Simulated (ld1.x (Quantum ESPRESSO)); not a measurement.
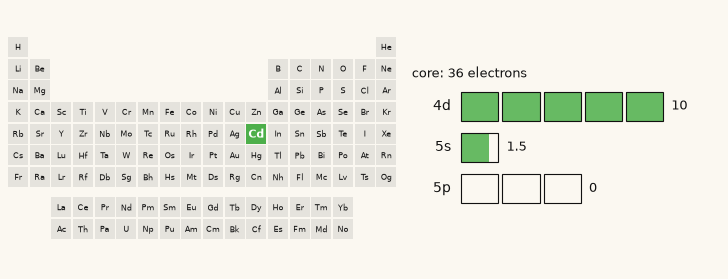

Left, the place of cadmium in the periodic table; right, the valence shells of the reference configuration: a box for each of the 2l + 1 orbitals, shaded by the share of the shell that is filled, with the electron count at the right.

## Pseudopotential generation for Cd (part 1 of 2)

- system: cadmium (Cd, Z = 48), core [Kr], reference valence 4d10 5s1.5 5p0 (an ion of charge +0.5), valence charge 12.
- method: ultrasoft potential, PBE, scalar-relativistic, made with ld1.x (Quantum ESPRESSO) 7.5

**Results in brief**

- outcome: generated
- cutoffs needed: 50 Ry and 80 Ry (the cutoffs, on a coarse ladder, from which the occupation-weighted sum of valence levels, in a spherical-Bessel basis at the reference potential, stays within 10 and 1 mRy of its value at 400 Ry); ghost states and empty shells don't enter this sum
- ghost test: no ghost state below the valence levels in the s, p, d, f channels (spherical-Bessel basis up to 400 Ry, 20 bohr box)
- largest excitation error: -290 meV (all-electron minus pseudo) for 4d9 5s2 5p0, out of 7 test configurations
- lowest eigenvalue of the overlap operator S in a Bessel basis (separate test): 0.39 (s channel)
- density cutoff estimated by the generator: 272 Ry
- range over which the phases arctan(r u′/u) at the test radius agree within 0.05 rad (a looser test near the poles than one of phase shifts): s: up to about 2.0 Ry; p: over the whole range computed; d: over the whole range computed
- hardware: 1 CPU thread, shared host
- wall time: 1.8 s

**Input file**
```
 &input
   title='Cd', zed=48., rel=1, dft='PBE', iswitch=3,
   config='[Kr] 4d10 5s1.5 5p0',
   nld=3, rlderiv=3.20, eminld=-3.0, emaxld=5.0, deld=0.02
 /
 &inputp
   pseudotype=3, tm=.true., lloc=-1, rcloc=2.25,
   nlcc=.false.,
   which_augfun='PSQ', rmatch_augfun_nc=.true.,
   file_pseudopw='Cd.UPF', file_wfcaegen='ae.wfc', file_wfcncgen='nc.wfc', file_beta='beta', file_chi='chi', file_wfcusgen='us.wfc'
 /
6
5S  1  0   1.50   0.00  1.75  2.30  0.0
5S  1  0   0.00  -0.35  1.75  2.30  0.0
5P  2  1   0.00   0.00  2.40  2.95  0.0
5P  2  1   0.00   2.88  2.40  2.95  0.0
4D  3  2  10.00   0.00  1.30  1.55  0.0
4D  3  2   0.00   1.65  1.30  1.55  0.0
 &test
   configts(1)='4d10 5s1.5 5p0'
 /
```

**Input of the test run**
```
 &input
   title='Cd', zed=48., rel=1, dft='PBE', iswitch=2,
   config='[Kr] 4d10 5s1.5 5p0'
 /
 &test
   file_pseudo='Cd.UPF', nconf=8,
   configts(1)='4d10 5s1.5 5p0',
   configts(2)='4d10 5s2 5p0',
   configts(3)='4d10 5s1 5p0',
   configts(4)='4d10 5s0 5p0',
   configts(5)='4d9 5s2 5p0',
   configts(6)='4d10 5s0 5p2',
   configts(7)='4d10 5s0 5p1',
   configts(8)='4d9 5s0 5p0'
 /
```

Run as:
```bash
ld1.x < Cd.in > Cd.out
```

**The program's output**
```
     Program LD1 v.7.5
     --------------------------- All-electron run ----------------------------

     Cd
     scalar relativistic calculation

     atomic number is 48.00
     dft =PBE   lsd =0 sic =0 latt =0  beta=0.20 tr2=1.0E-14
     Exchange-correlation= PBE
                           (   1   4   3   4   0   0   0)
     mesh =1239 r(mesh) =  99.86297 a.u. xmin = -7.00 dx = 0.01250
     1 Ry =  13.60569312 eV, c = 137.03599908

     n l     nl                  e(Ry)          e(Ha)          e(eV)
     1 0     1S 1( 2.00)     -1949.9200      -974.9600    -26530.0131
     2 0     2S 1( 2.00)      -289.7502      -144.8751     -3942.2524
     2 1     2P 1( 6.00)      -260.0168      -130.0084     -3537.7088
     3 0     3S 1( 2.00)       -54.2553       -27.1277      -738.1810
     3 1     3P 1( 6.00)       -44.5021       -22.2510      -605.4819
     4 0     4S 1( 2.00)        -8.0965        -4.0483      -110.1589
     4 1     4P 1( 6.00)        -5.2343        -2.6172       -71.2169
     3 2     3D 1(10.00)       -29.2411       -14.6206      -397.8456
     4 2     4D 1(10.00)        -1.1725        -0.5863       -15.9532
     5 0     5S 1( 1.50)        -0.6785        -0.3393        -9.2318
     5 1     5P 1( 0.00)        -0.3018        -0.1509        -4.1063

     final scf error:  8.2E-15 reached in  27 iterations

     Etot =  -11189.040914 Ry,   -5594.520457 Ha, -152234.657017 eV

     Ekin =   11643.215287 Ry,    5821.607644 Ha,  158414.014161 eV
     Encl =  -27039.112373 Ry,  -13519.556187 Ha, -367885.865269 eV
     Eh   =    4515.258982 Ry,    2257.629491 Ha,   61433.228073 eV
     Exc  =    -308.402809 Ry,    -154.201405 Ha,   -4196.033982 eV

     normalization and overlap integrals

     s(1S/1S) =  1.000000  <r> =   0.0304  <r2> =    0.0012  r(max) =   0.0196
     s(2S/2S) =  1.000000  <r> =   0.1317  <r2> =    0.0204  r(max) =   0.1112
     s(2P/2P) =  1.000000  <r> =   0.1149  <r2> =    0.0161  r(max) =   0.0888
     s(3S/3S) =  1.000000  <r> =   0.3583  <r2> =    0.1468  r(max) =   0.3259
     s(3P/3P) =  1.000000  <r> =   0.3571  <r2> =    0.1480  r(max) =   0.3178
     s(4S/4S) =  1.000000  <r> =   0.8792  <r2> =    0.8759  r(max) =   0.7916
     s(4P/4P) =  1.000000  <r> =   0.9603  <r2> =    1.0569  r(max) =   0.8427
     s(3D/3D) =  1.000000  <r> =   0.3347  <r2> =    0.1333  r(max) =   0.2668
     s(4D/4D) =  1.000000  <r> =   1.2812  <r2> =    1.9969  r(max) =   0.9790
     s(5S/5S) =  1.000000  <r> =   2.7611  <r2> =    8.7525  r(max) =   2.2906
     s(5P/5P) =  1.000000  <r> =   3.8247  <r2> =   17.0667  r(max) =   3.0156

     ------------------------ End of All-electron run ------------------------

     --------------------- Generating US pseudopotential ---------------------

      Generating local potential from pseudized AE potential:
      Matching radius rcloc =   2.2500

      Local pseudo, rcloc= 2.234 Estimated cut-off energy=     4.86 Ry
      Wfc-us  5S rcutus= 2.291  Estimated cut-off energy=     8.48 Ry
      Wfc-us  5S rcutus= 2.291  Estimated cut-off energy=     8.96 Ry
      Wfc-us  5P rcutus= 2.941  Estimated cut-off energy=     8.61 Ry
      Wfc-us  5P rcutus= 2.941  Estimated cut-off energy=    17.92 Ry
      Wfc-us  4D rcutus= 1.535  Estimated cut-off energy=    49.34 Ry
      Wfc-us  4D rcutus= 1.535  Estimated cut-off energy=    77.21 Ry

     Q pseudized with Bessel functions
     Expected ecutrho=     272.1315 due to l1=  2   l2=  2

     ------------------- End of pseudopotential generation -------------------

     --------------------------- All-electron run ----------------------------

     Cd
     scalar relativistic calculation

     atomic number is 48.00
     dft =PBE   lsd =0 sic =0 latt =0  beta=0.20 tr2=1.0E-14
     Exchange-correlation= PBE
                           (   1   4   3   4   0   0   0)
     mesh =1239 r(mesh) =  99.86297 a.u. xmin = -7.00 dx = 0.01250
     1 Ry =  13.60569312 eV, c = 137.03599908

     n l     nl                  e(Ry)          e(Ha)          e(eV)
     1 0     1S 1( 2.00)     -1949.9200      -974.9600    -26530.0131
     2 0     2S 1( 2.00)      -289.7502      -144.8751     -3942.2524
     2 1     2P 1( 6.00)      -260.0168      -130.0084     -3537.7088
     3 0     3S 1( 2.00)       -54.2553       -27.1277      -738.1810
     3 1     3P 1( 6.00)       -44.5021       -22.2510      -605.4819
     4 0     4S 1( 2.00)        -8.0965        -4.0483      -110.1589
     4 1     4P 1( 6.00)        -5.2343        -2.6172       -71.2169
     3 2     3D 1(10.00)       -29.2411       -14.6206      -397.8456
     4 2     4D 1(10.00)        -1.1725        -0.5863       -15.9532
     5 0     5S 1( 1.50)        -0.6785        -0.3393        -9.2318
     5 1     5P 1( 0.00)        -0.3018        -0.1509        -4.1063

     final scf error:  8.2E-15 reached in  27 iterations

     Etot =  -11189.040914 Ry,   -5594.520457 Ha, -152234.657017 eV

     Ekin =   11643.215287 Ry,    5821.607644 Ha,  158414.014161 eV
     Encl =  -27039.112373 Ry,  -13519.556187 Ha, -367885.865269 eV
     Eh   =    4515.258982 Ry,    2257.629491 Ha,   61433.228073 eV
     Exc  =    -308.402809 Ry,    -154.201405 Ha,   -4196.033982 eV

     normalization and overlap integrals

     s(1S/1S) =  1.000000  <r> =   0.0304  <r2> =    0.0012  r(max) =   0.0196
     s(2S/2S) =  1.000000  <r> =   0.1317  <r2> =    0.0204  r(max) =   0.1112
     s(2P/2P) =  1.000000  <r> =   0.1149  <r2> =    0.0161  r(max) =   0.0888
     s(3S/3S) =  1.000000  <r> =   0.3583  <r2> =    0.1468  r(max) =   0.3259
     s(3P/3P) =  1.000000  <r> =   0.3571  <r2> =    0.1480  r(max) =   0.3178
     s(4S/4S) =  1.000000  <r> =   0.8792  <r2> =    0.8759  r(max) =   0.7916
     s(4P/4P) =  1.000000  <r> =   0.9603  <r2> =    1.0569  r(max) =   0.8427
     s(3D/3D) =  1.000000  <r> =   0.3347  <r2> =    0.1333  r(max) =   0.2668
     s(4D/4D) =  1.000000  <r> =   1.2812  <r2> =    1.9969  r(max) =   0.9790
     s(5S/5S) =  1.000000  <r> =   2.7611  <r2> =    8.7525  r(max) =   2.2906
     s(5P/5P) =  1.000000  <r> =   3.8247  <r2> =   17.0667  r(max) =   3.0156

     ------------------------ End of All-electron run ------------------------

     Computing logarithmic derivative in   3.19015
     Computing logarithmic derivative in   3.19015
     Computing the partial wave expansion
     R is outside the sphere for l=    0 j= 0.00
     R is outside the sphere for l=    0 j= 0.00
     R is outside the sphere for l=    1 j= 0.00
     R is outside the sphere for l=    1 j= 0.00
     R is outside the sphere for l=    2 j= 0.00
     R is outside the sphere for l=    2 j= 0.00

     ---------------------- Testing the pseudopotential ----------------------

     Cd
     scalar relativistic calculation

     atomic number is 48.00   valence charge is 12.00
     dft =PBE   lsd =0 sic =0 latt =0  beta=0.20 tr2=1.0E-14
     mesh =1239 r(mesh) =  99.86297 xmin = -7.00 dx = 0.01250

     n l     nl             e AE (Ry)        e PS (Ry)    De AE-PS (Ry)
     3 2     4D   1(10.00)       -1.17254       -1.17254        0.00000
     1 0     5S   1( 1.50)       -0.67852       -0.67852        0.00000
     2 1     5P   1( 0.00)       -0.30181       -0.30181        0.00000

     eps = 1.6E-15  iter =  3

     Etot =  -11189.040914 Ry,   -5594.520457 Ha, -152234.657017 eV
     Etotps =   -98.294853 Ry,     -49.147426 Ha,   -1337.369603 eV

     Ekin =      56.266203 Ry,      28.133101 Ha,     765.540686 eV
     Encl =    -208.769330 Ry,    -104.384665 Ha,   -2840.451437 eV
     Ehrt =      89.725041 Ry,      44.862521 Ha,    1220.771373 eV
     Ecxc =     -14.134627 Ry,      -7.067314 Ha,    -192.311399 eV
     Epseu=     -21.382139 Ry,     -10.691070 Ha,    -290.918826 eV

     ---------------------- End of pseudopotential test ----------------------
```

**Output of the test run (extracts)**
```
     ---------------------- Testing the pseudopotential ----------------------

     Cd
     scalar relativistic calculation

     atomic number is 48.00   valence charge is 12.00
     dft =PBE   lsd =0 sic =0 latt =0  beta=0.20 tr2=1.0E-14
     mesh =1239 r(mesh) =  99.86297 xmin = -7.00 dx = 0.01250

     n l     nl             e AE (Ry)        e PS (Ry)    De AE-PS (Ry)
     3 2     4D   1(10.00)       -1.17254       -1.17254        0.00000
     1 0     5S   1( 1.50)       -0.67852       -0.67852        0.00000
     2 1     5P   1( 0.00)       -0.30181       -0.30181        0.00000

     eps = 1.6E-15  iter =  3

     Etot =  -11189.040914 Ry,   -5594.520457 Ha, -152234.657016 eV
     Etotps =   -98.294853 Ry,     -49.147426 Ha,   -1337.369603 eV

     Ekin =      56.266203 Ry,      28.133101 Ha,     765.540686 eV
     Encl =    -208.769330 Ry,    -104.384665 Ha,   -2840.451437 eV
     Ehrt =      89.725041 Ry,      44.862521 Ha,    1220.771373 eV
     Ecxc =     -14.134627 Ry,      -7.067314 Ha,    -192.311399 eV
     Epseu=     -21.382139 Ry,     -10.691070 Ha,    -290.918826 eV

     ---------------------- End of pseudopotential test ----------------------

     ---------------------- Testing the pseudopotential ----------------------

     Cd
     scalar relativistic calculation

     atomic number is 48.00   valence charge is 12.00
     dft =PBE   lsd =0 sic =0 latt =0  beta=0.20 tr2=1.0E-14
     mesh =1239 r(mesh) =  99.86297 xmin = -7.00 dx = 0.01250

     n l     nl             e AE (Ry)        e PS (Ry)    De AE-PS (Ry)
     3 2     4D   1(10.00)       -0.86235       -0.86350        0.00115
     1 0     5S   1( 2.00)       -0.41595       -0.41638        0.00044
     2 1     5P   1( 0.00)       -0.08698       -0.08700        0.00002

     eps = 6.5E-15  iter = 11

     Etot =  -11189.313619 Ry,   -5594.656809 Ha, -152238.367353 eV
     Etotps =   -98.567743 Ry,     -49.283872 Ha,   -1341.082467 eV
     dEtot_ae =      -0.272705 Ry
     dEtot_ps =      -0.272890 Ry,   Delta E=       0.000186 Ry

     Ekin =      56.046572 Ry,      28.023286 Ha,     762.552465 eV
     Encl =    -212.516901 Ry,    -106.258450 Ha,   -2891.439732 eV
     Ehrt =      93.338556 Ry,      46.669278 Ha,    1269.935746 eV
     Ecxc =     -14.340441 Ry,      -7.170220 Ha,    -195.111634 eV
     Epseu=     -21.095530 Ry,     -10.547765 Ha,    -287.019311 eV

     ---------------------- End of pseudopotential test ----------------------

     ---------------------- Testing the pseudopotential ----------------------

     Cd
     scalar relativistic calculation

     atomic number is 48.00   valence charge is 12.00
     dft =PBE   lsd =0 sic =0 latt =0  beta=0.20 tr2=1.0E-14
     mesh =1239 r(mesh) =  99.86297 xmin = -7.00 dx = 0.01250

     n l     nl             e AE (Ry)        e PS (Ry)    De AE-PS (Ry)
     3 2     4D   1(10.00)       -1.50745       -1.50585       -0.00160
     1 0     5S   1( 1.00)       -0.95974       -0.95853       -0.00120
     2 1     5P   1( 0.00)       -0.54202       -0.54156       -0.00046

     eps = 1.7E-16  iter = 14

     Etot =  -11188.632128 Ry,   -5594.316064 Ha, -152229.095197 eV
     Etotps =   -97.886255 Ry,     -48.943128 Ha,   -1331.810353 eV
     dEtot_ae =       0.408786 Ry
     dEtot_ps =       0.408597 Ry,   Delta E=       0.000189 Ry

     Ekin =      56.527422 Ry,      28.263711 Ha,     769.094755 eV
     Encl =    -204.712769 Ry,    -102.356385 Ha,   -2785.259118 eV
     Ehrt =      85.973250 Ry,      42.986625 Ha,    1169.725651 eV
     Ecxc =     -13.914251 Ry,      -6.957125 Ha,    -189.313027 eV
     Epseu=     -21.759907 Ry,     -10.879953 Ha,    -296.058614 eV

     ---------------------- End of pseudopotential test ----------------------

     ---------------------- Testing the pseudopotential ----------------------

     Cd
     scalar relativistic calculation

     atomic number is 48.00   valence charge is 12.00
     dft =PBE   lsd =0 sic =0 latt =0  beta=0.20 tr2=1.0E-14
     mesh =1239 r(mesh) =  99.86297 xmin = -7.00 dx = 0.01250

     n l     nl             e AE (Ry)        e PS (Ry)    De AE-PS (Ry)
     3 2     4D   1(10.00)       -2.23756       -2.23120       -0.00635  !
     1 0     5S   1( 0.00)       -1.56658       -1.55947       -0.00711  !
     2 1     5P   1( 0.00)       -1.07267       -1.06875       -0.00392

     eps = 5.7E-15  iter = 18

     Etot =  -11187.373385 Ry,   -5593.686692 Ha, -152211.969123 eV
     Etotps =   -96.631028 Ry,     -48.315514 Ha,   -1314.732107 eV
     dEtot_ae =       1.667529 Ry
     dEtot_ps =       1.663825 Ry,   Delta E=       0.003704 Ry

     Ekin =      57.153221 Ry,      28.576610 Ha,     777.609181 eV
     Encl =    -195.835599 Ry,     -97.917799 Ha,   -2664.479057 eV
     Ehrt =      78.281589 Ry,      39.140794 Ha,    1065.075271 eV
     Ecxc =     -13.449155 Ry,      -6.724577 Ha,    -182.985074 eV
     Epseu=     -22.781083 Ry,     -11.390542 Ha,    -309.952428 eV

     ---------------------- End of pseudopotential test ----------------------
```

(Continued in part 2.)
